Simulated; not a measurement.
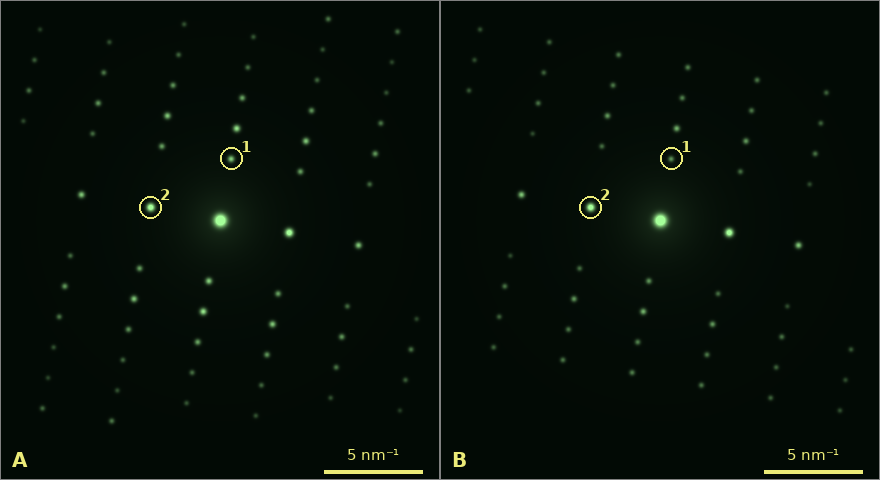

Kinematic electron diffraction patterns (300 kV, B = 0.5 Å², same scale) along [110] of the run's own cell, for the start and the end of one relaxation of Sc2AsP2 with the program, DFT, PAW plane waves, r2scan. k mesh 7×7×7. The start is a generated model structure, and the relaxation ends in the nearest stationary point of its symmetry, not necessarily the ground state. Spot 1 is 0 0 -2 and spot 2 is -1 1 0 in both.

Start structure:

```
As Sc P
1.0
     0.00000    3.92723    0.00000
     3.92723    0.00000    0.00000
     1.96361    1.96361   -6.30199
As Sc P
1 2 2
Cartesian
  0.0000 0.0000 0.0000
  1.9636 1.9636 -1.9210
  3.9272 3.9272 -4.3810
  1.9636 1.9636 -4.5606
  3.9272 3.9272 -1.7414
```

Which pattern belongs to the start structure, and which to the relaxed one?

Answer. A is the start: its cell gives d(1) = 3.151 Å, d(2) = 2.777 Å and an angle of 90.0°. The spot positions hardly differ, so the intensities decide: those computed from the start structure match A, and B is the relaxed structure.

Name reflections whose intensity changes strongly on relaxation.

Answer. 0 0 2 goes from 21 to 5.9 % of the strongest spot; 1 -1 -2 goes from 8.3 to 2.1 % of the strongest spot; 0 0 3 goes from 33 to 13 % of the strongest spot.

Summarise the relaxation behind the change.

Answer. The cell was held fixed; with the mean shift removed, the atoms moved by up to 0.59 Å relative to the cell; the space group stayed I4/mmm (No. 139); the free energy fell by 1500 meV an atom.

Time and hardware: the run behind this (5 atoms in its input) took 2 min (wall time) on 2 threads (processor not recorded). The command was `dft run input.yaml --threads 2 --pin off --max-ram 3584MiB --backend cpu --events-out ev --progress --plain --runs-dir out`. The program was a development build.
